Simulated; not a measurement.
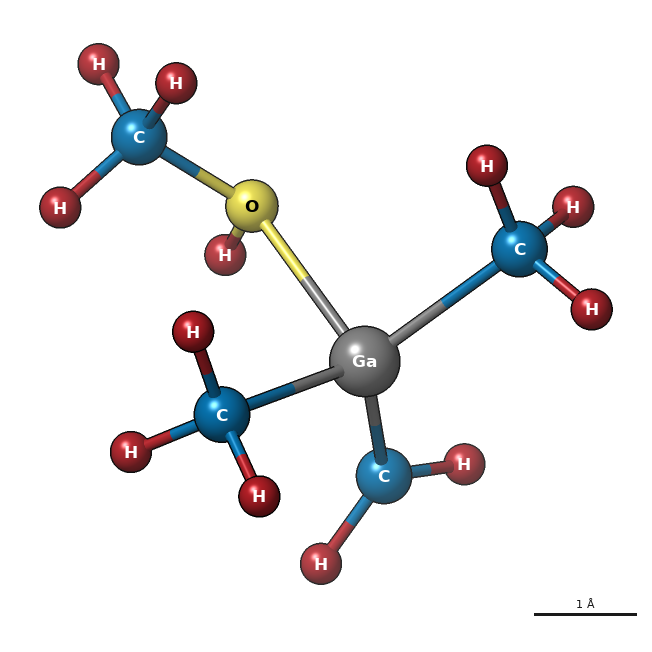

A ball-and-stick model of a molecule. Every bond is drawn as one stick, whatever its order.

State: neutral, doublet.

Description:

It has 18 atoms: 4 carbon, 12 hydrogen, 1 gallium and 1 oxygen (C₄H₁₂GaO). The point group is C1. It is an open-shell species. Coordination, clear cases only: 1 C trigonal planar; 3 C tetrahedral; 1 O trigonal pyramidal.

The parts below concern this one geometry. Atoms keep their numbers from picture to picture. The geometry was computed by an optimisation with PBE0-D4/def2-TZVP.

### Geometry

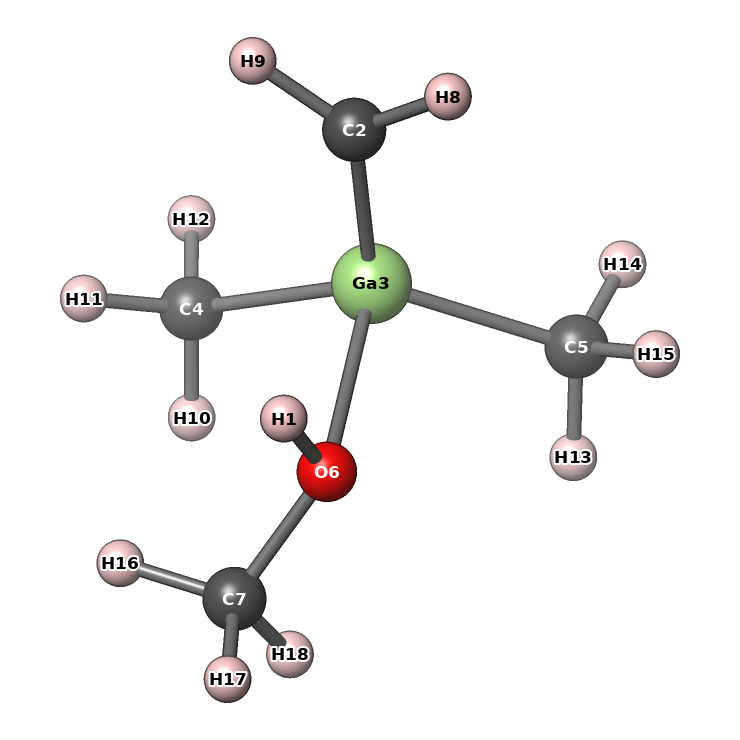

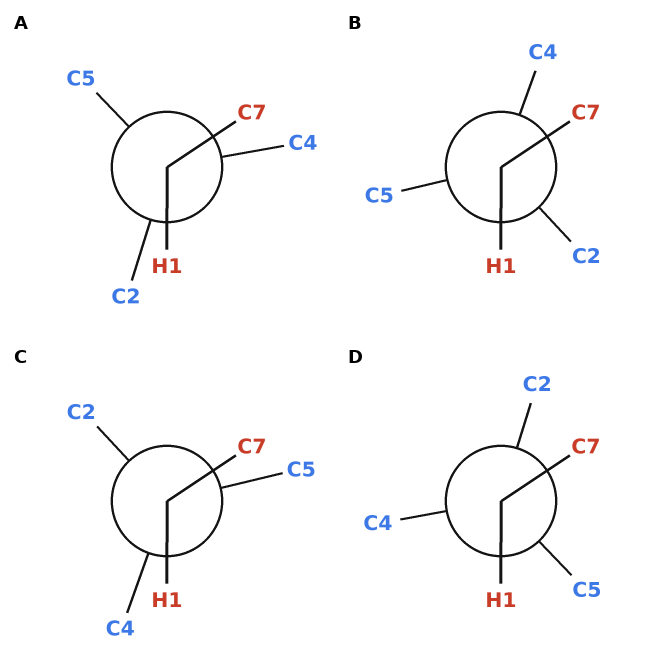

Distant atoms are faded towards the background colour. Bonds that would overlap in a projection are set slightly apart.

Question: Which Newman projection shows the view along O6–Ga3, with O6 in front?

Answer: A. The torsion angle C7–O6–Ga3–C4 is 23°, synperiplanar.

### Vibrations

Harmonic vibrations computed with UKS PBE0-D4/def2-TZVP at a stationary point of the same level.

Question: List the wavenumbers.

Answer: 48 modes: 28, 76, 103, 113, 116, 137, 141, 146, 161, 167, 180, 251, 503, 533, 573, 584, 591, 612, 655, 715, 724, 757, 1066, 1082, 1179, 1219, 1222, 1353, 1386, 1448, 1451, 1455, 1458, 1474, 1493, 1500, 3038, 3043, 3052, 3099, 3115, 3121, 3123, 3128, 3132, 3166, 3187, 3822 cm⁻¹.

### Charges

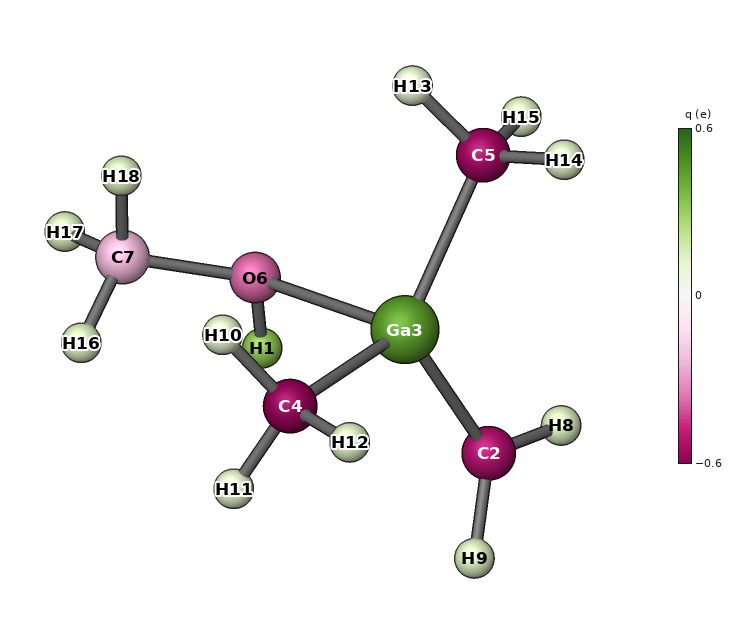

Atoms are coloured by their Mulliken charges. Method: UKS PBE0-D4/def2-TZVP.

List the Mulliken charges.

| atom | value (e) |
| --- | --- |
| H1 | 0.33 |
| C2 | −0.52 |
| Ga3 | 0.44 |
| C4 | −0.58 |
| C5 | −0.56 |
| O6 | −0.38 |
| C7 | −0.23 |
| H8 | 0.14 |
| H9 | 0.14 |
| H10 | 0.12 |
| H11 | 0.12 |
| H12 | 0.14 |
| H13 | 0.12 |
| H14 | 0.13 |
| H15 | 0.13 |
| H16 | 0.14 |
| H17 | 0.14 |
| H18 | 0.15 |

### Dipole moment

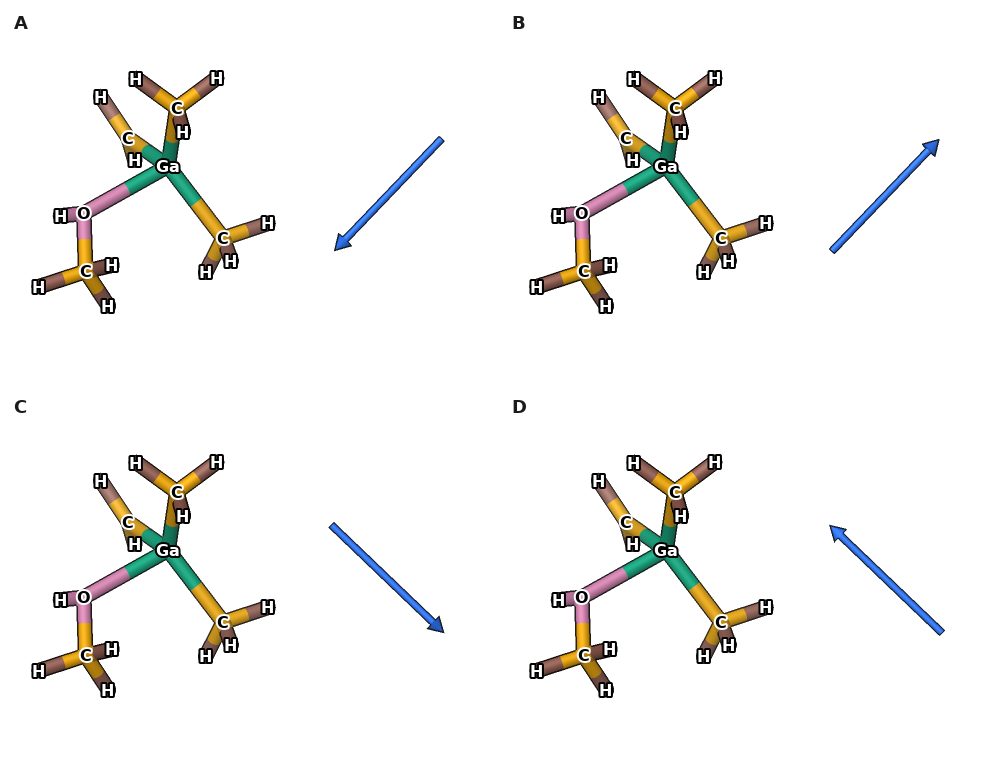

The same molecule four times, each with an arrow. Properties computed with UKS PBE0-D4/def2-TZVP.

Question: Which arrow points along the dipole moment, from the negative to the positive end?

Answer: A. The dipole moment is 3.46 D.

Mulliken values depend strongly on the basis set and can even reverse the polarity of a bond.

Wall times with 18 atoms in the input: PBE0-D4/def2-TZVP, 89 s; PBE0-D4/def2-TZVP vibrational analysis, 2.5 min. They ran on one NVIDIA H100 GPU, with 4 threads of AMD EPYC 7R13. Launch command: `dft run in.yaml --threads 4 --pin off --events-out ev --progress --plain --max-ram 66560MiB --backend cuda --devices 0, --max-vram 37GiB`. The times give a sense of scale, and aren't a controlled comparison. The hosts and some GPUs were shared, and the program was a development build.
